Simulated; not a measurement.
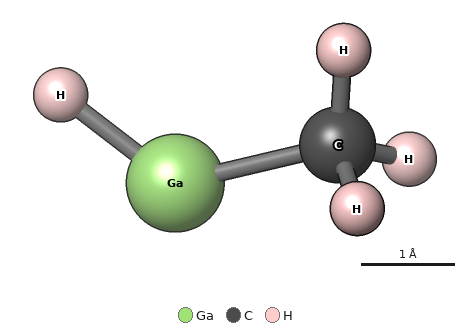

**Figure 1.** The starting structure (ball-and-stick view, seen at a tilt). Sticks mark near contacts. Bond lengths as drawn: C–Ga 1.96 Å, C–H 1.09 Å and Ga–H 1.56 Å.

## Run report: CH₄Ga, geometry relaxation

The run: geometry relaxation of CH₄Ga, multiplicity 2. Method and program: r2SCAN/def2-SVP, UKS.

Figures and captions count atoms from 1; the log counts them from 0 in places.

Log:
```
The last accepted step is kept in runs//last_step.txt (removed where the run ends without a failure and the disk answers)
Functional definition: r2SCAN
  name "r2SCAN"
  parameter k0 = 0.174
  parameter k1 = 0.065
  parameter a1 = 4.9479
  exchange = r2scan_x(k0 = k0, k1 = k1, a1 = a1)
  correlation = r2scan_c
745 factors; their error is unknown
mean field evaluation 1: about -53463.4503 eV, gradient 3.8e1 eV
mean field evaluation 2: about -53451.5748 eV, gradient 5.6e1 eV
mean field evaluation 4: about -53470.3540 eV, gradient 1.4e0 eV
mean field evaluation 8: about -53470.3409 eV, gradient 1.6e-2 eV
mean field -53470.34085725 eV, -1964.9987830052 hartree, gradient 6.9e-5 eV, S^2 0.752274; 0 other end points of the search recorded, 0 dependent functions left out
the calculation of the forces begins
reference -53470.34087012 eV, -1964.9987834783 hartree; 21, 20 occupied and 45, 46 virtual orbitals, 745 factors
relax step   1: F+E_penalty+E_count = -53470.34085725 eV  Δ(F+E_penalty+E_count) = +0.000e0 eV  max|allowed force component| = 4.958e-1 eV/Å  Δτ_max = 0.0000 Å  (28 SCF iters, accepted)
these checks for a lower state are left out or cut short: starts, cluster_reference, orbital_swaps, neighbouring_geometries, increment
745 factors; their error is unknown
mean field evaluation 16: about -53470.3894 eV, gradient 1.8e0 eV
mean field -53470.36357984 eV, -1964.9996180450 hartree, gradient 1.5e-5 eV, S^2 0.752493; 0 other end points of the search recorded, 0 dependent functions left out
[... from here on the field's lines of each further geometry are left out, up to the last ...]
relax step   2: F+E_penalty+E_count = -53470.36357984 eV  Δ(F+E_penalty+E_count) = -2.272e-2 eV  max|allowed force component| = 9.646e-2 eV/Å  Δτ_max = 0.0458 Å  (32 SCF iters, accepted)
relax step   3: F+E_penalty+E_count = -53470.36683280 eV  Δ(F+E_penalty+E_count) = -3.253e-3 eV  max|allowed force component| = 4.713e-2 eV/Å  Δτ_max = 0.0185 Å  (32 SCF iters, accepted)
relax step   4: F+E_penalty+E_count = -53470.36706754 eV  Δ(F+E_penalty+E_count) = -2.347e-4 eV  max|allowed force component| = 2.076e-2 eV/Å  Δτ_max = 0.0109 Å  (34 SCF iters, accepted)
relax step   5: F+E_penalty+E_count = -53470.36765058 eV  Δ(F+E_penalty+E_count) = -5.830e-4 eV  max|allowed force component| = 2.117e-2 eV/Å  Δτ_max = 0.0390 Å  (33 SCF iters, accepted)
relax step   6: F+E_penalty+E_count = -53470.36784449 eV  Δ(F+E_penalty+E_count) = -1.939e-4 eV  max|allowed force component| = 1.137e-2 eV/Å  Δτ_max = 0.0088 Å  (33 SCF iters, accepted)
relax step   7: F+E_penalty+E_count = -53470.36835466 eV  Δ(F+E_penalty+E_count) = -5.102e-4 eV  max|allowed force component| = 5.752e-2 eV/Å  Δτ_max = 0.0335 Å  (32 SCF iters, accepted)
relax step   8: F+E_penalty+E_count = -53470.36870382 eV  Δ(F+E_penalty+E_count) = -3.492e-4 eV  max|allowed force component| = 1.476e-1 eV/Å  Δτ_max = 0.0642 Å  (31 SCF iters, accepted)
relax step   9: F+E_penalty+E_count = -53470.37017573 eV  Δ(F+E_penalty+E_count) = -1.472e-3 eV  max|allowed force component| = 9.595e-2 eV/Å  Δτ_max = 0.0128 Å  (32 SCF iters, accepted)
relax step  10: F+E_penalty+E_count = -53470.36749654 eV  Δ(F+E_penalty+E_count) = +2.679e-3 eV  max|allowed force component| = 3.918e-1 eV/Å  Δτ_max = 0.1157 Å  (32 SCF iters, rejected (line search))
relax step  11: F+E_penalty+E_count = -53470.37279011 eV  Δ(F+E_penalty+E_count) = -2.614e-3 eV  max|allowed force component| = 3.981e-2 eV/Å  Δτ_max = 0.0566 Å  (32 SCF iters, accepted)
relax step  12: F+E_penalty+E_count = -53470.37556311 eV  Δ(F+E_penalty+E_count) = -2.773e-3 eV  max|allowed force component| = 9.247e-2 eV/Å  Δτ_max = 0.0975 Å  (32 SCF iters, accepted)
relax step  13: F+E_penalty+E_count = -53470.37669703 eV  Δ(F+E_penalty+E_count) = -1.134e-3 eV  max|allowed force component| = 1.158e-1 eV/Å  Δτ_max = 0.0642 Å  (30 SCF iters, accepted)
relax step  14: F+E_penalty+E_count = -53470.37902163 eV  Δ(F+E_penalty+E_count) = -2.325e-3 eV  max|allowed force component| = 3.044e-2 eV/Å  Δτ_max = 0.0451 Å  (33 SCF iters, accepted)
relax step  15: F+E_penalty+E_count = -53470.37932073 eV  Δ(F+E_penalty+E_count) = -2.991e-4 eV  max|allowed force component| = 8.884e-3 eV/Å  Δτ_max = 0.0245 Å  (33 SCF iters, accepted)
relax step  16: F+E_penalty+E_count = -53470.37939932 eV  Δ(F+E_penalty+E_count) = -7.859e-5 eV  max|allowed force component| = 1.722e-2 eV/Å  Δτ_max = 0.0223 Å  (32 SCF iters, accepted)
relax step  17: F+E_penalty+E_count = -53470.37889513 eV  Δ(F+E_penalty+E_count) = +5.042e-4 eV  max|allowed force component| = 6.864e-2 eV/Å  Δτ_max = 0.0065 Å  (35 SCF iters, rejected (line search))
the calculation of the forces begins
reference -53470.37943223 eV, -1965.0002006097 hartree; 21, 20 occupied and 45, 46 virtual orbitals, 745 factors
relax step  18: F+E_penalty+E_count = -53470.37941954 eV  Δ(F+E_penalty+E_count) = -2.022e-5 eV  max|allowed force component| = 8.084e-4 eV/Å  Δτ_max = 0.0032 Å  (28 SCF iters, accepted)
```

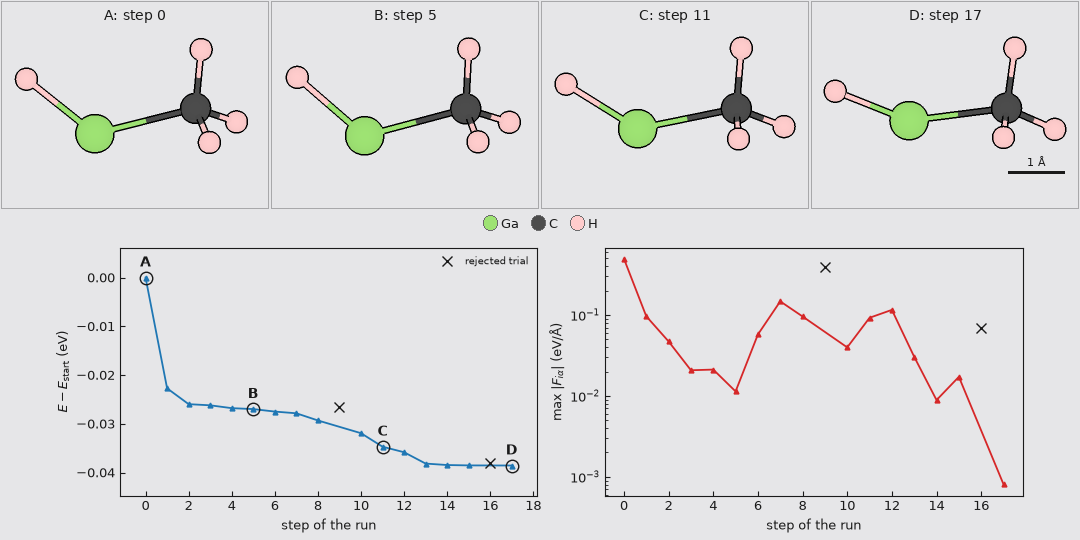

**Figure 2.** Frames of the relaxation (ball-and-stick view, seen at a tilt) above the curves, on which the letters mark them (the first geometry is step 0 here and step 1 in the log).

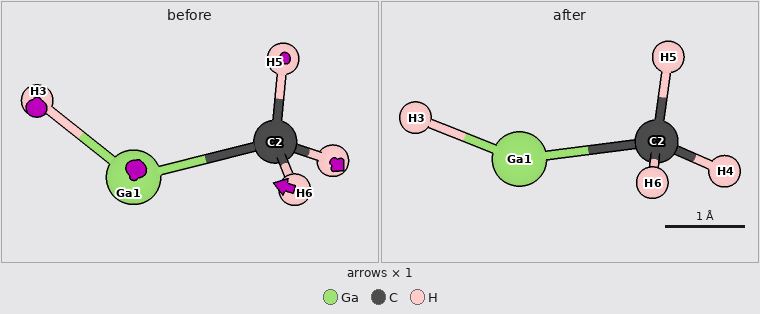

**Figure 3.** Before (left) and after (right) the relaxation, at one scale (ball-and-stick view, seen at a tilt). The pink arrows give the displacements, at true length. The atom that moves furthest after the best rigid fit is Ga1 (0.45 Å). By element the largest moves are Ga 0.45 Å, H 0.44 Å, C 0.07 Å. Among the contacts that change: Ga1–H3 1.564 → 1.599 Å, Ga1–C2 1.958 → 1.988 Å, C2–H4 1.093 → 1.099 Å. Among the angles that change: C2–Ga1–H3 125.5° → 118.2°, Ga1–C2–H4 109.9° → 114.2°, Ga1–C2–H5 112.6° → 108.4°. The energy falls by 0.039 eV in 17 geometry steps. Largest force component: 0.5 eV/Å at the start, 0.00081 eV/Å at the end. The line search rejected the trial steps at points 9, 16 (counted from 0) and went back. (Atoms are counted from 1 in the order of the input.)

```
745 factors; their error is unknown
mean field -53470.37941954 eV, -1965.0002001433 hartree, gradient 7.0e-6 eV, S^2 0.752675; 1 other end points of the search recorded, 0 dependent functions left out
the calculation of the forces begins
reference -53470.37943223 eV, -1965.0002006097 hartree; 21, 20 occupied and 45, 46 virtual orbitals, 745 factors
Total energy: -53470.37943223 eV, -1965.0002006097 hartree
Atom 0 at     0.370313     0.452427     0.884809 Å, force    -0.000216    -0.000013     0.000473 eV/Å
Atom 1 at    -0.976537    -1.006358     0.976188 Å, force     0.000808    -0.000595    -0.000484 eV/Å
Atom 2 at    -0.050980     1.904538     1.406456 Å, force     0.000105     0.000208    -0.000272 eV/Å
Atom 3 at    -0.615884    -1.975888     0.606497 Å, force    -0.000117     0.000114    -0.000068 eV/Å
Atom 4 at    -1.299517    -1.117781     2.025852 Å, force    -0.000157     0.000053     0.000252 eV/Å
Atom 5 at    -1.859695    -0.702139     0.387899 Å, force    -0.000423     0.000234     0.000099 eV/Å
Dipole moment:    -0.092835    -0.139352    -0.003801 e Å
```

Trajectory as extended XYZ (Å, eV, eV/Å), 18 frames, from step=1 to step=18:
```
6
Properties=species:S:1:pos:R:3:forces:R:3 step=1 energy=-53470.34086
Ga    0.0688    0.6112    0.6437    0.2531   0.0363  -0.4958
C    -1.0361   -0.9725    0.9664   -0.0185  -0.0011   0.0367
H     0.2926    1.7831    1.6555   -0.0162   0.2410   0.3353
H    -0.4514   -1.8772    0.7821    0.1601  -0.2557  -0.0578
H    -1.4352   -1.0063    1.9800   -0.1529  -0.0208   0.3890
H    -1.8710   -0.9835    0.2600   -0.2256   0.0003  -0.2075
6
Properties=species:S:1:pos:R:3:forces:R:3 step=2 energy=-53470.36358
Ga    0.0899    0.6135    0.6031    0.0935   0.0875  -0.0817
C    -1.0328   -0.9690    0.9663   -0.0399  -0.0965  -0.0262
H     0.2686    1.7671    1.6816    0.0054   0.0737   0.0753
H    -0.4529   -1.8855    0.7853    0.0237  -0.0866  -0.0111
H    -1.4286   -0.9899    1.9912   -0.0105   0.0372   0.0959
H    -1.8765   -0.9815    0.2601   -0.0722  -0.0154  -0.0522
6
Properties=species:S:1:pos:R:3:forces:R:3 step=3 energy=-53470.36683
Ga    0.0993    0.6207    0.5972    0.0126   0.0214   0.0143
C    -1.0318   -0.9744    0.9594   -0.0200  -0.0471  -0.0136
H     0.2639    1.7746    1.6947   -0.0121  -0.0254  -0.0151
H    -0.4612   -1.9018    0.7853   -0.0066   0.0282   0.0114
H    -1.4180   -0.9749    1.9920    0.0134   0.0102  -0.0172
H    -1.8845   -0.9894    0.2591    0.0128   0.0127   0.0202
6
Properties=species:S:1:pos:R:3:forces:R:3 step=4 energy=-53470.36707
Ga    0.1032    0.6195    0.5944   -0.0007  -0.0010   0.0139
C    -1.0305   -0.9744    0.9579   -0.0052  -0.0208  -0.0138
H     0.2555    1.7679    1.6968   -0.0016   0.0000  -0.0064
H    -0.4624   -1.9031    0.7862   -0.0059   0.0120   0.0037
H    -1.4126   -0.9683    1.9916    0.0074   0.0055  -0.0082
H    -1.8854   -0.9868    0.2609    0.0060   0.0043   0.0108
6
Properties=species:S:1:pos:R:3:forces:R:3 step=5 energy=-53470.36765
Ga    0.1316    0.6017    0.6124    0.0088  -0.0128  -0.0205
C    -1.0250   -0.9791    0.9585    0.0095   0.0059   0.0212
H     0.2249    1.7858    1.6807   -0.0084   0.0104   0.0117
H    -0.4785   -1.9167    0.7721   -0.0009  -0.0057  -0.0055
H    -1.3996   -0.9751    1.9947   -0.0031  -0.0038  -0.0035
H    -1.8857   -0.9617    0.2693   -0.0060   0.0060  -0.0033
6
Properties=species:S:1:pos:R:3:forces:R:3 step=6 energy=-53470.36784
Ga    0.1377    0.5986    0.6121    0.0027  -0.0073   0.0040
C    -1.0228   -0.9797    0.9591    0.0114   0.0012   0.0056
H     0.2161    1.7863    1.6794   -0.0041   0.0058  -0.0027
H    -0.4823   -1.9203    0.7700   -0.0043  -0.0007  -0.0047
H    -1.3963   -0.9749    1.9957   -0.0003  -0.0017  -0.0010
H    -1.8847   -0.9553    0.2714   -0.0054   0.0026  -0.0013
6
Properties=species:S:1:pos:R:3:forces:R:3 step=7 energy=-53470.36835
Ga    0.1614    0.5850    0.6191   -0.0083   0.0121   0.0575
C    -1.0154   -0.9827    0.9618    0.0122  -0.0144  -0.0419
H     0.1856    1.7951    1.6689    0.0038  -0.0124  -0.0373
H    -0.4973   -1.9334    0.7592   -0.0149   0.0179  -0.0004
H    -1.3850   -0.9789    1.9994    0.0032   0.0011   0.0114
H    -1.8815   -0.9304    0.2794    0.0041  -0.0043   0.0107
6
Properties=species:S:1:pos:R:3:forces:R:3 step=8 energy=-53470.36870
Ga    0.2070    0.5580    0.6401   -0.0369   0.0785   0.1476
C    -1.0034   -0.9887    0.9662   -0.0007  -0.0629  -0.1436
H     0.1302    1.8158    1.6438    0.0221  -0.0784  -0.1074
H    -0.5248   -1.9555    0.7368   -0.0462   0.0759   0.0163
H    -1.3645   -0.9903    2.0063    0.0048   0.0025   0.0310
H    -1.8768   -0.8844    0.2946    0.0570  -0.0157   0.0563
6
Properties=species:S:1:pos:R:3:forces:R:3 step=9 energy=-53470.37018
Ga    0.2124    0.5541    0.6510   -0.0221   0.0463   0.0906
C    -1.0037   -0.9903    0.9649    0.0106  -0.0219  -0.0960
H     0.1255    1.8207    1.6357    0.0106  -0.0499  -0.0701
H    -0.5272   -1.9559    0.7323   -0.0333   0.0435   0.0065
H    -1.3608   -0.9932    2.0064   -0.0053  -0.0076   0.0310
H    -1.8784   -0.8806    0.2975    0.0395  -0.0103   0.0379
6
Properties=species:S:1:pos:R:3:forces:R:3 step=10 energy=-53470.36750 accepted=F
Ga    0.2959    0.5339    0.7284   -0.2026  -0.3918  -0.0313
C    -0.9894   -0.9969    0.9676   -0.0125   0.0909  -0.0146
H     0.0594    1.8638    1.5593   -0.0249   0.1456   0.0745
H    -0.5694   -1.9746    0.6865    0.0376   0.0499   0.0059
H    -1.3475   -1.0432    2.0119    0.0966   0.0360  -0.0266
H    -1.8814   -0.8282    0.3340    0.1059   0.0694  -0.0079
6
Properties=species:S:1:pos:R:3:forces:R:3 step=11 energy=-53470.37279
Ga    0.2473    0.5353    0.6905   -0.0244  -0.0120   0.0361
C    -0.9976   -0.9959    0.9667   -0.0025   0.0101  -0.0353
H     0.0921    1.8471    1.5984   -0.0066  -0.0323  -0.0324
H    -0.5476   -1.9666    0.7084   -0.0132   0.0348   0.0045
H    -1.3498   -1.0164    2.0112    0.0069  -0.0067  -0.0008
H    -1.8768   -0.8487    0.3125    0.0398   0.0062   0.0281
6
Properties=species:S:1:pos:R:3:forces:R:3 step=12 energy=-53470.37556
Ga    0.3115    0.4968    0.7496   -0.0925   0.0298   0.0812
C    -0.9869   -0.9999    0.9695   -0.0020   0.0206  -0.0255
H     0.0185    1.8663    1.5374    0.0300  -0.0542  -0.0579
H    -0.5793   -1.9763    0.6714   -0.0174  -0.0042   0.0041
H    -1.3244   -1.0440    2.0199    0.0229   0.0013  -0.0383
H    -1.8716   -0.7881    0.3399    0.0589   0.0069   0.0365
6
Properties=species:S:1:pos:R:3:forces:R:3 step=13 energy=-53470.37670
Ga    0.3430    0.4773    0.7978   -0.1096   0.0638   0.0919
C    -0.9797   -1.0055    0.9732   -0.0215   0.0111  -0.0550
H    -0.0180    1.8883    1.4893    0.0431  -0.1158  -0.0727
H    -0.6007   -1.9849    0.6446   -0.0177   0.0478   0.0207
H    -1.3127   -1.0725    2.0242    0.0250   0.0029  -0.0401
H    -1.8642   -0.7479    0.3587    0.0807  -0.0098   0.0552
6
Properties=species:S:1:pos:R:3:forces:R:3 step=14 energy=-53470.37902
Ga    0.3523    0.4657    0.8404    0.0044  -0.0304  -0.0042
C    -0.9778   -1.0065    0.9738    0.0302   0.0097  -0.0003
H    -0.0351    1.8914    1.4494   -0.0067   0.0174   0.0032
H    -0.6091   -1.9820    0.6273   -0.0041   0.0148   0.0010
H    -1.3039   -1.0910    2.0246   -0.0088  -0.0071  -0.0003
H    -1.8587   -0.7228    0.3722   -0.0151  -0.0044   0.0005
6
Properties=species:S:1:pos:R:3:forces:R:3 step=15 energy=-53470.37932
Ga    0.3617    0.4586    0.8619    0.0027   0.0041   0.0031
C    -0.9770   -1.0055    0.9752   -0.0054  -0.0089  -0.0009
H    -0.0422    1.8989    1.4283   -0.0001   0.0003  -0.0025
H    -0.6119   -1.9777    0.6171    0.0017  -0.0007  -0.0021
H    -1.3028   -1.1053    2.0250    0.0010   0.0016   0.0017
H    -1.8602   -0.7141    0.3802    0.0000   0.0036   0.0006
6
Properties=species:S:1:pos:R:3:forces:R:3 step=16 energy=-53470.37940
Ga    0.3702    0.4525    0.8816   -0.0033   0.0172   0.0068
C    -0.9760   -1.0059    0.9762   -0.0128  -0.0125  -0.0020
H    -0.0511    1.9036    1.4092    0.0058  -0.0093  -0.0050
H    -0.6158   -1.9761    0.6077   -0.0002   0.0014   0.0007
H    -1.3001   -1.1163    2.0258    0.0044   0.0022  -0.0026
H    -1.8595   -0.7030    0.3873    0.0061   0.0009   0.0020
6
Properties=species:S:1:pos:R:3:forces:R:3 step=17 energy=-53470.37890 accepted=F
Ga    0.3648    0.4507    0.8839    0.0413   0.0168  -0.0108
C    -0.9783   -1.0098    0.9754    0.0686   0.0650  -0.0128
H    -0.0511    1.9034    1.4092   -0.0090  -0.0084   0.0003
H    -0.6158   -1.9778    0.6073   -0.0012  -0.0328  -0.0068
H    -1.2953   -1.1118    2.0258   -0.0415  -0.0301   0.0475
H    -1.8566   -0.6999    0.3862   -0.0583  -0.0104  -0.0174
6
Properties=species:S:1:pos:R:3:forces:R:3 step=18 energy=-53470.37942
Ga    0.3703    0.4524    0.8848   -0.0002   0.0000   0.0005
C    -0.9765   -1.0064    0.9762    0.0008  -0.0006  -0.0005
H    -0.0510    1.9045    1.4065    0.0001   0.0002  -0.0003
H    -0.6159   -1.9759    0.6065   -0.0001   0.0001  -0.0001
H    -1.2995   -1.1178    2.0259   -0.0002   0.0001   0.0003
H    -1.8597   -0.7021    0.3879   -0.0004   0.0002   0.0001
```

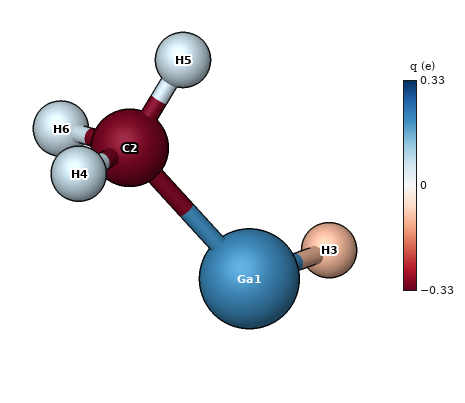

**Figure 4.** Mulliken charges, as the colour of each atom (ball-and-stick view, seen at a tilt; atoms are numbered from 1 in the order of the input). By element: Ga +0.21, C −0.31 and H −0.10 to +0.07 e.

The run was set up as follows.

Input file:
```yaml
crystal:
  periodic: [false, false, false]
  atoms:
    - symbol: Ga
      position_ang: [0.068800, 0.611200, 0.643700]
    - symbol: C
      position_ang: [-1.036100, -0.972500, 0.966400]
    - symbol: H
      position_ang: [0.292600, 1.783100, 1.655500]
    - symbol: H
      position_ang: [-0.451400, -1.877200, 0.782100]
    - symbol: H
      position_ang: [-1.435200, -1.006300, 1.980000]
    - symbol: H
      position_ang: [-1.871000, -0.983500, 0.260000]
basis:
  gaussian: {orbitals: def2-SVP}
total_charge: 0
magnetization: {spin_polarized: true, initial_magnetization: 1}
hamiltonian: {xc: {name: r2SCAN}}
relax: {}
```

Launch command:
```bash
dft run job.yaml --threads 1 --pin off --max-ram 3480MiB --events-out events.jsonl --progress --plain --runs-dir runs
```

Summary:

- outcome: converged
- total energy: −1965.000201 hartree
- basis functions: 66
- largest force: 0.001 eV/Å
- ⟨S²⟩: 0.753
- SCF solution under orbital rotations: stable
- dipole moment: 0.80 D
- hardware: 1 thread of Arm Neoverse V1, 24 GiB of memory available, shared host
- wall time: 85 s
- peak memory: 0.17 GiB
